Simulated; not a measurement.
# Single-point calculation, with input and output: HoN

- system: HoN (2 atoms in the cell)
- method: DFT, r2SCAN, plane waves, PAW, Ueff = 2.52 eV on Ho f

The structure is a cell in which some sites were substituted by a generator.

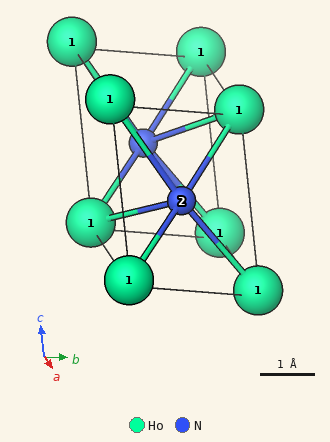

*The structure as given in the input (ball-and-stick view of the reduced cell, seen slightly off an axis; atoms are numbered from 1 in the order of the input).*

Near neighbours in the crystal (not all of them lie inside the picture): Ho has 6 N at 2.32 to 2.50 Å; N has 6 Ho at 2.32 to 2.50 Å.

### Input
```yaml
crystal:
  lattice:
    - [-0.021496, 2.412997, 2.427845]
    - [2.378183, -0.000984, 2.407334]
    - [2.411388, 2.425691, -0.03419]
  atoms:
    - { symbol: Ho, position: [0.991794, 0.007984, 0.966715], spin: 4.0 }
    - { symbol: "N", position: [0.473262, 0.500909, 0.507977] }
kpoints:
  mp_grid: { grid: [6, 6, 6], shift: [0.0, 0.0, 0.0] }
magnetization:
  spin_polarized: true
scf:
  max_iter: 80
hamiltonian:
  pseudopotentials: { kind: paw }
  xc: r2scan
  hubbard:
    projectors: all-electron-ortho-atomic
    sites: [{ species: Ho, l: f, u_eff: 2.52 }]
basis:
  ecutwfc: 500
output:
  forces: true
  stress: true
  eigenvalues: true
```

Machine: 1 thread of Intel Xeon (Sapphire Rapids), 64 GiB of memory available, shared host.

Run as:
```bash
dft run input.yaml --threads 1 --pin off --max-ram 2560MiB --backend cpu --events-out ev --progress --plain --runs-dir out
```

### The program's output
```
Error: YAML parse error: `scf.occupations.method` is required: fixed only where the cell keeps a band gap throughout the run, explicit beside scf.occupations.values (under evaluate: without them), else a smearing such as fermi_dirac (scf.occupations.width is optional; its entry in the input reference gives the default)
```

### Outcome

| quantity | value |
| --- | --- |
| outcome | refused by the program |
| space group (tolerance 0.01 Å) | P1 (1) |

### Diagnosis

This input holds a deliberate fault: no occupation method (`scf.occupations`). The program refused the input: “YAML parse error: `scf.occupations.method` is required: fixed only where the cell keeps a band gap throughout the run, explicit beside scf.occupations.values (under evaluate: without them), else a smearing such as fermi_dirac (scf.occupations.width is optional; its entry in the input reference gives the default)”

The run behind this (2 atoms in its input) lasted 0.02 s of wall time on one thread of Intel Xeon Platinum 8488C (Sapphire Rapids). The machine was shared, and the program was a development build.
